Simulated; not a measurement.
# FeOs: a trial structure relaxed, part 2 of 3

Aim: relax FeOs from this start, nickel arsenide type (P6_3/mmc, No. 194), and see where it ends.

DFT PBE, scalar-relativistic, plane waves, PAW. The steps go on from the part before.

## 3. Coarse relaxation

input.yaml

```yaml
crystal:
  lattice:
    - [3.3039753114, 0.0, 0.0]
    - [-1.6519876557, 2.8613265532, 0.0]
    - [0.0, 0.0, 4.7199651265]
  atoms:
    - { symbol: Fe, position: [0.0, 0.0, 0.0] }
    - { symbol: Fe, position: [0.0, 0.0, 0.5] }
    - { symbol: Os, position: [0.3333333333, 0.6666666667, 0.25] }
    - { symbol: Os, position: [0.6666666667, 0.3333333333, 0.75] }
basis:
  ecutwfc: 420
kpoints:
  mp_grid: { grid: [6, 6, 4] }
hamiltonian:
  xc: pbe
scf:
  occupations: { method: gaussian, width: 0.1 }
  lower_state_search: "off"
output:
  forces: true
  stress: true
  eigenvalues: true
relax:
  adjacent_minimum: "off"
  f_tol: 0.04
  max_steps: 70
  cell: { stress_tol: 0.4 }
```

Command:

```bash
dft run input.yaml --threads 1 --pin off --max-ram 2560MiB --backend cpu --events-out ev --progress --plain --runs-dir out
```

Output:

```text
Warning: RAYON_NUM_THREADS=1 ignored (pool sized by the plan → 1); use --threads N
Engine: dft, x86_64-unknown-linux-gnu
Pseudopotentials: kind: paw
Pseudopotential: Fe, paw, valence charge 16, recommended cutoff 420 eV (normal), Fe.paw
Pseudopotential: Os, paw, valence charge 16, recommended cutoff 420 eV (normal), Os.paw
Functional definition: PBE
  parameter kappa = 0.804
  parameter beta = 0.06672455060314922
  exchange = pbe_x(kappa = kappa, mu = beta*pi^2/3)
  correlation = pbe_c(beta = beta)
Crystal: 4 atoms, lattice volume = 44.621 Å³
Basis set: ecut = 420 eV, 915 PW (Γ), exchange–correlation on 48×48×64 points (8 copies of the dense FFT grid, shifted against one another)
Bands: 39, of which v1, the nominal top of the filled ones, is band 32 counted from 1 (31 counted from 0)
Symmetry: 24 space group operations
Space group: P63/mmc (ITA 194), of the structure as read, at distance tolerance 3.5e-5 Å
k-points: 21 of 144
Non-local potential: Fe, projectors of the file, l = 0: 3, l = 1: 2, l = 2: 3, l = 3: 1
Non-local potential: Os, projectors of the file, l = 0: 3, l = 1: 2, l = 2: 2, l = 3: 1
PAW form: soft (Blöchl's): semilocal exchange-correlation on the pseudo side does not see the compensation charge
PAW one-centre angular grid: Fe, 590 points (default); XC on 64 Gauss nodes
PAW one-centre angular grid: Os, 590 points (default); XC on 64 Gauss nodes
Initial density: superposition of atomic densities (neutral atoms: chi_scale 0, normalization atom), corrected by the library's trained network
Initial wavefunctions: pseudopotential atomic-orbital guess
Functional: x = pbe(κ = 0.804, μ = 0.2195149727645171), c = pbe(β = 0.06672455060314922)
SCF iter   1: F=—  HF=-31723.369790 eV  |F-HF|=—  |Δ(HF+E_count)|=         —  Δρ=2.69e-2  dr2=2.55e-1  ethr=1.77e-3  ⟨swp⟩=5.6  Hψ=2872  notcnv=0
preconditioner: auto → Kerker (q_TF=auto, 2.897 Å⁻¹)  [metal: Δε(μ)=0.030 eV  Ē_g=5.937 eV  σ=0.100 eV  W_gap=0.17  n_scr=22 (ndim 8)  ℏωp=31.4 eV  f_vac=0.000  D(μ)=4.28/eV (n_scr^D=54)]
SCF iter   2: F=—  HF=-31723.351203 eV  |F-HF|=—  |Δ(HF+E_count)|=   1.86e-2  Δρ=1.39e-2  dr2=6.73e-2  ethr=3.98e-4  ⟨swp⟩=2.0  Hψ=1083  notcnv=0  defer=5
SCF iter   3: F=—  HF=-31723.343902 eV  |F-HF|=—  |Δ(HF+E_count)|=   7.30e-3  Δρ=1.44e-3  dr2=7.51e-4  ethr=1.05e-4  ⟨swp⟩=1.3  Hψ=802  notcnv=0  defer=5
SCF iter   4: F=—  HF=-31723.343885 eV  |F-HF|=—  |Δ(HF+E_count)|=   1.70e-5  Δρ=6.29e-4  dr2=1.28e-4  ethr=1.17e-6  ⟨swp⟩=2.0  Hψ=1114  notcnv=0  defer=5
SCF iter   5: F=—  HF=-31723.343864 eV  |F-HF|=—  |Δ(HF+E_count)|=   2.09e-5  Δρ=1.15e-4  dr2=5.37e-6  ethr=2.00e-7  ⟨swp⟩=1.4  Hψ=814  notcnv=0  defer=5
SCF iter   6: F=—  HF=-31723.343836 eV  |F-HF|=—  |Δ(HF+E_count)|=   2.74e-5  Δρ=4.78e-5  dr2=9.87e-7  ethr=8.39e-9  ⟨swp⟩=2.4  Hψ=1243  notcnv=0  defer=5
SCF iter   7: F=—  HF=-31723.343836 eV  |F-HF|=—  |Δ(HF+E_count)|=   9.68e-8  Δρ=1.69e-5  dr2=1.03e-7  ethr=1.54e-9  ⟨swp⟩=2.3  Hψ=1076  notcnv=0  defer=5
SCF iter   8: F=-31723.343836 eV  HF=-31723.343836 eV  |F-HF|=1.54e-8  |Δ(HF+E_count)|=   5.10e-9  Δρ=7.45e-6  dr2=2.12e-8  ethr=1.56e-10  ⟨swp⟩=8.1  Hψ=2974  notcnv=0
SCF 1 converged in 8 iterations: F = -31723.343836 eV  dr2 = 2.12e-8
relax step   1: F+E_penalty+E_count = -31723.34383632 eV  Δ(F+E_penalty+E_count) = +0.000e0 eV  max|allowed force component| = 5.551e-17 eV/Å  Δτ_max = 0.0000 Å  P = +99.826 GPa  Ω = 44.621 Å³  (8 SCF iters, dr2 threshold 1.00e-7 eV, accepted)
Crystal: 4 atoms, lattice volume = 50.487 Å³
Basis set: ecut = 420 eV, 971 PW (Γ), exchange–correlation on 48×48×64 points (8 copies of the dense FFT grid, shifted against one another)
Initial density: handed on by an earlier stage of this run
Initial wavefunctions: those handed on with the density
iter 1 solved again at ethr=9.19e-4 eV; its pass at ethr=3.10e-3 eV (dr2=5.88e-1 eV) is discarded
SCF iter   1: F=—  HF=-31725.791520 eV  |F-HF|=—  |Δ(HF+E_count)|=         —  Δρ=3.07e-2  dr2=5.88e-1  ethr=9.19e-4  ⟨swp⟩=1.0  Hψ=4083  notcnv=0
preconditioner: auto → Kerker (q_TF=auto, 2.838 Å⁻¹)  [metal: Δε(μ)=0.019 eV  Ē_g=5.090 eV  σ=0.100 eV  W_gap=0.10  n_scr=22 (ndim 8)  ℏωp=29.6 eV  f_vac=0.000  D(μ)=5.23/eV (n_scr^D=60)]
SCF iter   2: F=—  HF=-31725.764325 eV  |F-HF|=—  |Δ(HF+E_count)|=   2.72e-2  Δρ=1.57e-2  dr2=1.78e-1  ethr=9.19e-4  ⟨swp⟩=2.0  Hψ=950  notcnv=0
SCF iter   3: F=—  HF=-31725.750637 eV  |F-HF|=—  |Δ(HF+E_count)|=   1.37e-2  Δρ=3.14e-3  dr2=7.27e-3  ethr=2.78e-4  ⟨swp⟩=1.1  Hψ=821  notcnv=0
SCF iter   4: F=—  HF=-31725.750176 eV  |F-HF|=—  |Δ(HF+E_count)|=   4.61e-4  Δρ=1.41e-3  dr2=8.53e-4  ethr=1.14e-5  ⟨swp⟩=1.9  Hψ=915  notcnv=0
SCF iter   5: F=—  HF=-31725.750164 eV  |F-HF|=—  |Δ(HF+E_count)|=   1.18e-5  Δρ=3.70e-4  dr2=8.96e-5  ethr=1.33e-6  ⟨swp⟩=1.7  Hψ=1166  notcnv=0
SCF iter   6: F=—  HF=-31725.750090 eV  |F-HF|=—  |Δ(HF+E_count)|=   7.44e-5  Δρ=1.12e-4  dr2=7.27e-6  ethr=1.40e-7  ⟨swp⟩=1.7  Hψ=994  notcnv=0
SCF iter   7: F=—  HF=-31725.750089 eV  |F-HF|=—  |Δ(HF+E_count)|=   4.28e-7  Δρ=4.47e-5  dr2=6.23e-7  ethr=1.14e-8  ⟨swp⟩=2.1  Hψ=1147  notcnv=0
SCF iter   8: F=-31725.750089 eV  HF=-31725.750089 eV  |F-HF|=6.49e-8  |Δ(HF+E_count)|=   4.65e-8  Δρ=1.24e-5  dr2=9.67e-8  ethr=6.25e-10  ⟨swp⟩=4.9  Hψ=3242  notcnv=0
SCF 2 converged in 8 iterations: F = -31725.750089 eV  dr2 = 9.67e-8
relax step   2: F+E_penalty+E_count = -31725.75008919 eV  Δ(F+E_penalty+E_count) = -2.406e0 eV  max|allowed force component| = 4.510e-17 eV/Å  Δτ_max = 0.0000 Å  P = +34.234 GPa  Ω = 50.487 Å³  energy of the carried Pulay correction = -6.320e-3 eV  (8 SCF iters, dr2 threshold 4.00e-7 eV, accepted)
Crystal: 4 atoms, lattice volume = 54.141 Å³
Basis set: ecut = 420 eV, 1025 PW (Γ), exchange–correlation on 48×48×64 points (8 copies of the dense FFT grid, shifted against one another)
iter 1 solved again at ethr=1.75e-4 eV; its pass at ethr=3.10e-3 eV (dr2=1.12e-1 eV) is discarded
SCF iter   1: F=—  HF=-31726.315085 eV  |F-HF|=—  |Δ(HF+E_count)|=         —  Δρ=1.34e-2  dr2=1.10e-1  ethr=1.75e-4  ⟨swp⟩=1.8  Hψ=4228  notcnv=0
preconditioner: auto → Kerker (q_TF=auto, 2.805 Å⁻¹)  [metal: Δε(μ)=0.067 eV  Ē_g=4.657 eV  σ=0.100 eV  W_gap=0.36  n_scr=22 (ndim 8)  ℏωp=28.5 eV  f_vac=0.000  D(μ)=7.00/eV (n_scr^D=108)]
SCF iter   2: F=—  HF=-31726.308282 eV  |F-HF|=—  |Δ(HF+E_count)|=   6.80e-3  Δρ=6.89e-3  dr2=3.47e-2  ethr=1.72e-4  ⟨swp⟩=1.1  Hψ=822  notcnv=0
SCF iter   3: F=—  HF=-31726.305499 eV  |F-HF|=—  |Δ(HF+E_count)|=   2.78e-3  Δρ=1.61e-3  dr2=2.10e-3  ethr=5.42e-5  ⟨swp⟩=1.0  Hψ=819  notcnv=0
SCF iter   4: F=—  HF=-31726.305331 eV  |F-HF|=—  |Δ(HF+E_count)|=   1.68e-4  Δρ=5.38e-4  dr2=1.49e-4  ethr=3.28e-6  ⟨swp⟩=2.0  Hψ=948  notcnv=0
SCF iter   5: F=—  HF=-31726.305231 eV  |F-HF|=—  |Δ(HF+E_count)|=   1.01e-4  Δρ=2.30e-4  dr2=2.39e-5  ethr=2.33e-7  ⟨swp⟩=2.1  Hψ=1226  notcnv=0
SCF iter   6: F=—  HF=-31726.305232 eV  |F-HF|=—  |Δ(HF+E_count)|=   1.06e-6  Δρ=1.28e-4  dr2=6.02e-6  ethr=3.73e-8  ⟨swp⟩=2.1  Hψ=1274  notcnv=0
SCF iter   7: F=-31726.305231 eV  HF=-31726.305231 eV  |F-HF|=3.73e-8  |Δ(HF+E_count)|=   6.52e-7  Δρ=1.40e-5  dr2=6.06e-8  ethr=6.25e-10  ⟨swp⟩=4.0  Hψ=3605  notcnv=0
SCF 3 converged in 7 iterations: F = -31726.305231 eV  dr2 = 6.06e-8
relax step   3: F+E_penalty+E_count = -31726.30523099 eV  Δ(F+E_penalty+E_count) = -5.551e-1 eV  max|allowed force component| = 2.220e-16 eV/Å  Δτ_max = 0.0000 Å  P = +7.899 GPa  Ω = 54.141 Å³  energy of the carried Pulay correction = -9.976e-3 eV  (7 SCF iters, dr2 threshold 4.00e-7 eV, accepted)
[... 12 lines left out ...]
relax step   4: F+E_penalty+E_count = -31726.34785895 eV  Δ(F+E_penalty+E_count) = -4.263e-2 eV  max|allowed force component| = 2.313e-17 eV/Å  Δτ_max = 0.0000 Å  P = -0.818 GPa  Ω = 55.627 Å³  energy of the carried Pulay correction = -1.140e-2 eV  (7 SCF iters, dr2 threshold 4.00e-7 eV, accepted)
[... 12 lines left out ...]
relax step   5: F+E_penalty+E_count = -31726.34839354 eV  Δ(F+E_penalty+E_count) = -5.346e-4 eV  max|allowed force component| = 5.089e-17 eV/Å  Δτ_max = 0.0000 Å  P = -0.118 GPa  Ω = 55.492 Å³  energy of the carried Pulay correction = -1.128e-2 eV  (6 SCF iters, dr2 threshold 4.00e-7 eV, accepted)
[... 12 lines left out ...]
relax step   6: F+E_penalty+E_count = -31726.41027162 eV  Δ(F+E_penalty+E_count) = -6.188e-2 eV  max|allowed force component| = 4.742e-17 eV/Å  Δτ_max = 0.0000 Å  P = +2.019 GPa  Ω = 55.492 Å³  stress off target by 2.76e0 GPa  SCF on the basis re-selected at this cell (its energy is not comparable with the rows above)  (7 SCF iters)
[... 13 lines left out ...]
relax step   7: F+E_penalty+E_count = -31726.41551566 eV  Δ(F+E_penalty+E_count) = -5.244e-3 eV  max|allowed force component| = 3.007e-17 eV/Å  Δτ_max = 0.0000 Å  P = +0.354 GPa  Ω = 55.826 Å³  energy of the carried Pulay correction = -1.935e-4 eV  (6 SCF iters, dr2 threshold 4.00e-7 eV, accepted)
[... 13 lines left out ...]
relax step   8: F+E_penalty+E_count = -31726.41594870 eV  Δ(F+E_penalty+E_count) = -4.330e-4 eV  max|allowed force component| = 5.089e-17 eV/Å  Δτ_max = 0.0000 Å  P = -0.195 GPa  Ω = 55.937 Å³  energy of the carried Pulay correction = -2.615e-4 eV  (6 SCF iters, dr2 threshold 4.00e-7 eV, accepted)
Basis set: ecut = 420 eV, 1071 PW (Γ), exchange–correlation on 50×50×64 points (8 copies of the dense FFT grid, shifted against one another)
iter 1 solved again at ethr=1.33e-7 eV; its pass at ethr=3.10e-3 eV (dr2=8.53e-5 eV) is discarded
SCF iter   1: F=—  HF=-31726.415412 eV  |F-HF|=—  |Δ(HF+E_count)|=         —  Δρ=6.87e-4  dr2=5.54e-6  ethr=1.33e-7  ⟨swp⟩=3.0  Hψ=4762  notcnv=0
preconditioner: auto → Kerker (q_TF=auto, 2.790 Å⁻¹)  [metal: Δε(μ)=0.028 eV  Ē_g=4.472 eV  σ=0.100 eV  W_gap=0.15  n_scr=22 (ndim 8)  ℏωp=28.1 eV  f_vac=0.000  D(μ)=8.83/eV (n_scr^D=134)]
SCF iter   2: F=—  HF=-31726.415986 eV  |F-HF|=—  |Δ(HF+E_count)|=   5.74e-4  Δρ=3.50e-4  dr2=1.50e-6  ethr=8.65e-9  ⟨swp⟩=1.9  Hψ=882  notcnv=0
SCF iter   3: F=—  HF=-31726.416211 eV  |F-HF|=—  |Δ(HF+E_count)|=   2.25e-4  Δρ=7.36e-6  dr2=1.21e-8  ethr=2.34e-9  ⟨swp⟩=1.0  Hψ=819  notcnv=0
iter 4 did not close the SCF: its close was put off for the readings that it lacked (scf_convergence_deferred on its scf_iter line)
SCF iter   4: F=-31726.416211 eV  HF=-31726.416211 eV  |F-HF|=1.82e-10  |Δ(HF+E_count)|=   2.83e-8  Δρ=1.40e-6  dr2=8.66e-10  ethr=1.90e-11  ⟨swp⟩=2.0  Hψ=1232  notcnv=0
iter 5 did not close the SCF: its close was put off for the readings that it lacked (scf_convergence_deferred on its scf_iter line)
SCF iter   5: F=-31726.416211 eV  HF=-31726.416211 eV  |F-HF|=3.20e-10  |Δ(HF+E_count)|=  2.07e-10  Δρ=9.94e-7  dr2=5.24e-10  ethr=1.35e-12  ⟨swp⟩=2.1  Hψ=1216  notcnv=0
SCF iter   6: F=-31726.416211 eV  HF=-31726.416211 eV  |F-HF|=0.00e0  |Δ(HF+E_count)|=  2.55e-11  Δρ=1.36e-7  dr2=7.88e-12  ethr=1.00e-12  ⟨swp⟩=2.1  Hψ=2368  notcnv=0
SCF 9 converged in 6 iterations: F = -31726.416211 eV  dr2 = 7.88e-12
relax step   9: F+E_penalty+E_count = -31726.41621127 eV  Δ(F+E_penalty+E_count) = -2.626e-4 eV  max|allowed force component| = 5.089e-17 eV/Å  Δτ_max = 0.0000 Å  P = -0.205 GPa  Ω = 55.937 Å³  stress off target by 3.12e-1 GPa  SCF on the basis re-selected at this cell (its energy is not comparable with the rows above)  (6 SCF iters)
basis re-selected at this cell: Δ(F+E_penalty+E_count) = -2.626e-4 eV, ΔP = -0.010 GPa vs the last step (what re-selecting the basis moved, of the pressure what is left beyond the Pulay correction that the steps carried, after the strain that the cell walked since its last selection, with what the two solves' SCF thresholds leave and, on support functions, any second-order correction that the steps lacked; it is no measure of the basis error at this ecutwfc). The dense FFT grid was sized anew with the basis: this SCF ran on 25×25×32 points, the steps before it on 25×25×36, so part of this shift can come from that change (see relax.cell in the input reference). This SCF's stress stands 3.12e-1 GPa from its target on what of the cell is left free (relax.cell.stress_tol is 4.00e-1 GPa) and its largest allowed force component is 5.09e-17 eV/Å (relax.f_tol is 4.00e-2 eV/Å): within both
SCF converged after 6 iterations
Free energy (F): -31726.416211 eV
Harris-Foulkes:  -31726.416211 eV  (|F-HF|=0.00e0)
Internal energy: -31726.372039 eV  (E = F + TS)
E sigma→0 (E₀):  -31726.394125 eV
Entropy (-TS):   -0.044172 eV (-11.043 meV/atom)
Fermi energy:    20.118999 eV
--- Per-component energies (eV) ---
  E_band       = -690.247348
  E_kinetic    = 1832.945971
  E_local      = -6698.627992  (includes V_loc(G=0)·N_el)
  E_nonlocal   = 424.169558
  E_hartree    = 2816.157613
  E_xc         = -769.355290
  E_vxc        = -871.946315  (∫ρ·V_xc dr)
  E_paw        = -20750.828683  (= ΣΔE_a)
  E_vpaw       = -1009.105302  (= ΣTr[D̂ρ^β])
  E_aug_tail   = 0.001452  (compensation charges beyond the density's cutoff)
  E_ewald      = -8580.834669
  E_smearing   = -0.044172  (= −TS)
  E_closure    = -0.000000  (closes the sum)
  Σ components = -31726.416211   (vs F -31726.416211, Δ=0.00e0)
--- Forces (eV/Å), atoms counted from 1 ---
  atom   1  Fe    -0.00000000    -0.00000000     0.00000000
  atom   2  Fe     0.00000000     0.00000000     0.00000000
  atom   3  Os     0.00000000    -0.00000000     0.00000000
  atom   4  Os    -0.00000000     0.00000000    -0.00000000
  max |Σ_I F_I| component: 1.39e-17 eV/Å
--- Stress (GPa, compression-positive) ---
       -0.150973       0.000000      -0.000000
        0.000000      -0.150973       0.000000
       -0.000000       0.000000      -0.312289
  P = ⅓ Tr σ = -0.2047 GPa (-2.047 kbar)
--- Band table (eV; the first three rows and the last of 21) ---
  k-point 0: bands = ["-67.1276", "-67.0667", "-66.1196", "-66.1176", "-33.4702", "-33.1590", "-33.1590", "-33.1049", "-33.1049", "-33.0828", "-25.6059", "-25.6059", "-25.5714", "-25.5402", "-25.5402", "-25.4143", "11.1006", "15.0810", "15.2789", "15.2789", "15.4736", "15.4736", "15.8053", "17.1097", "17.1097", "17.6223", "18.0971", "18.0971", "19.4208", "19.4208", "19.7246", "19.7246", "20.4472", "21.5298", "21.5298", "22.1066", "22.1066", "22.7955", "23.1385"]
  k-point 1: bands = ["-67.1187", "-67.0757", "-66.1192", "-66.1178", "-33.4143", "-33.1511", "-33.1511", "-33.1403", "-33.1129", "-33.1129", "-25.5963", "-25.5963", "-25.5499", "-25.5499", "-25.5489", "-25.4378", "11.6270", "14.6213", "15.4495", "15.4495", "15.6315", "15.6315", "16.0559", "16.7897", "16.7897", "17.0026", "17.3396", "17.3396", "20.0290", "20.0290", "20.0415", "20.0415", "20.2576", "20.9087", "21.6789", "21.6789", "22.0892", "22.0892", "26.6613"]
  k-point 2: bands = ["-67.0973", "-67.0973", "-66.1185", "-66.1185", "-33.2780", "-33.2780", "-33.1320", "-33.1320", "-33.1320", "-33.1320", "-25.5731", "-25.5731", "-25.5731", "-25.5731", "-25.4938", "-25.4938", "13.0534", "13.0534", "15.8052", "15.8052", "15.8052", "15.8052", "16.5202", "16.5202", "16.5555", "16.5555", "16.5555", "16.5555", "20.1459", "20.1459", "20.3488", "20.3488", "20.3488", "20.3488", "21.9792", "21.9792", "21.9792", "21.9792", "30.2434"]
  k-point 20: bands = ["-67.0917", "-67.0917", "-66.1233", "-66.1233", "-33.2833", "-33.2833", "-33.1441", "-33.1441", "-33.1286", "-33.1286", "-25.5985", "-25.5985", "-25.5887", "-25.5887", "-25.4686", "-25.4686", "15.7695", "15.7695", "15.8671", "15.8671", "16.0445", "16.0445", "16.7521", "16.7521", "16.9505", "16.9505", "17.8396", "17.8396", "18.1336", "18.1336", "19.8250", "19.8250", "20.4500", "20.4500", "20.7619", "20.7619", "22.5064", "22.5064", "24.1296"]
--- Relaxed structure (7 steps of the walk, 7 accepted, 2 SCFs on fresh bases) ---
  F+E_penalty+E_count = -31726.41621127 eV   max|allowed force component| = 5.089e-17 eV/Å   (the final SCF, on the basis selected at the relaxed cell)
  cell:  # Å, volume = 55.9373 Å³
    - [3.6765374235803248, -7.191068734958802e-33, -7.652132447917728e-18]
    - [-1.8382687117901624, 3.1839748067847506, 3.826066223958865e-18]
    - [-1.0931618699627818e-17, 1.5377398050010076e-33, 4.778513099898564]
  atoms:
    - { symbol: Fe, position: [1.999728501681941e-34, 2.389994923073949e-34, -4.930471490990814e-35] }
    - { symbol: Fe, position: [3.851859888774472e-34, 2.04994430695635e-34, 0.49999999999999994] }
    - { symbol: Os, position: [0.33333333333333337, 0.6666666666666669, 0.24999999999999997] }
    - { symbol: Os, position: [0.6666666666666667, 0.3333333333333333, 0.75] }
```

Wall time 11 s (1 thread of Intel Xeon 6975P-C (Granite Rapids), shared host); peak memory 0.39 GiB.

The steps of the relaxation:

| step | energy from step 1 (eV/cell) | largest force component (eV/Å) | pressure (GPa) | volume (Å³) |
| --- | --- | --- | --- | --- |
| 1 | 0.0000 | 0.0000 | 99.83 | 44.62 |
| 2 | -2.4063 | 0.0000 | 34.23 | 50.49 |
| 3 | -2.9614 | 0.0000 | 7.90 | 54.14 |
| 4 | -3.0040 | 0.0000 | -0.82 | 55.63 |
| 5 | -3.0046 | 0.0000 | -0.12 | 55.49 |
| 6 | -3.0664 | 0.0000 | 2.02 | 55.49 |
| 7 | -3.0717 | 0.0000 | 0.35 | 55.83 |
| 8 | -3.0721 | 0.0000 | -0.19 | 55.94 |
| 9 | -3.0724 | 0.0000 | -0.20 | 55.94 |

Step 1 is the start. Steps 6, 9 each repeat the geometry before them on a plane-wave basis chosen anew, so the energy can jump there without any move.

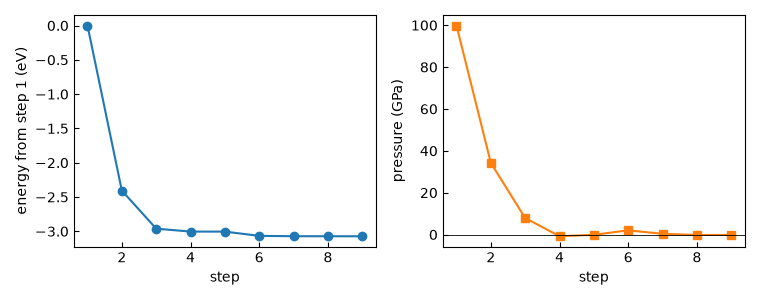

Energy and pressure along the relaxation.

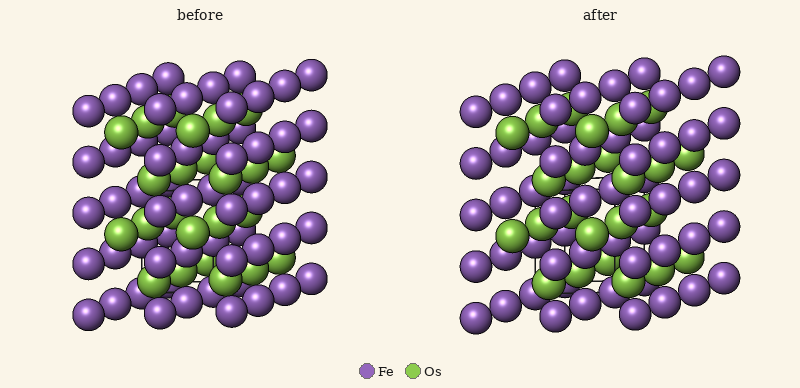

The structure before (left) and after (right) the relaxation, drawn at the same scale.

|  | before | after | change |
| --- | --- | --- | --- |
| a (Å) | 3.304 | 3.677 | +11.3 % |
| b (Å) | 3.304 | 3.677 | +11.3 % |
| c (Å) | 4.720 | 4.779 | +1.2 % |
| volume (Å³/atom) | 11.16 | 13.98 | +25.4 % |
| shortest distance (Å) | 2.243 | 2.389 | +6.5 % |
| space group (0.01 Å) | P6_3/mmc | P6_3/mmc | same |

The run keeps the 24 symmetry operations of the start, so it could not have lowered the symmetry.

[end of part 2 of 3]
